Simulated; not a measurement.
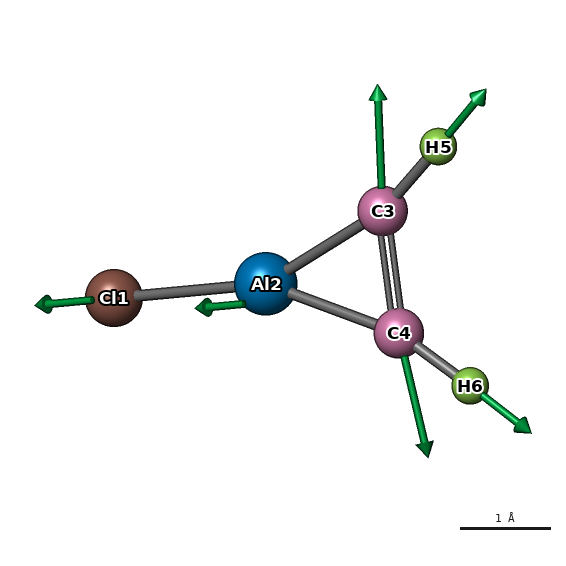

Arrows show the forces on the atoms, 3 Å of arrow for 1 eV/Å; forces under a tenth of the largest aren't drawn. Level of theory: PBE-D4/def2-TZVPP.

Which bond do the forces act along most?

C3–C4, now 1.375 Å: the forces push its atoms apart, so a first step downhill lengthens it.

List the force components in the frame of the picture (x right, y up, z towards the viewer), in eV/Å.

```json
{"atom": "Cl1", "Fx": "−0.22", "Fy": "−0.02", "Fz": "−0.15"}
{"atom": "Al2", "Fx": "−0.19", "Fy": "−0.02", "Fz": "−0.13"}
{"atom": "C3", "Fx": "−0.02", "Fy": "0.39", "Fz": "0.05"}
{"atom": "C4", "Fx": "0.09", "Fy": "−0.38", "Fz": "0.00"}
{"atom": "H5", "Fx": "0.14", "Fy": "0.17", "Fz": "0.12"}
{"atom": "H6", "Fx": "0.18", "Fy": "−0.14", "Fz": "0.11"}
```

The PBE-D4/def2-TZVPP single point behind this (6 atoms in its input) needed 2.3 s of wall time on 2 threads of Arm Neoverse V1. The host was shared with other jobs. The program was a development build.
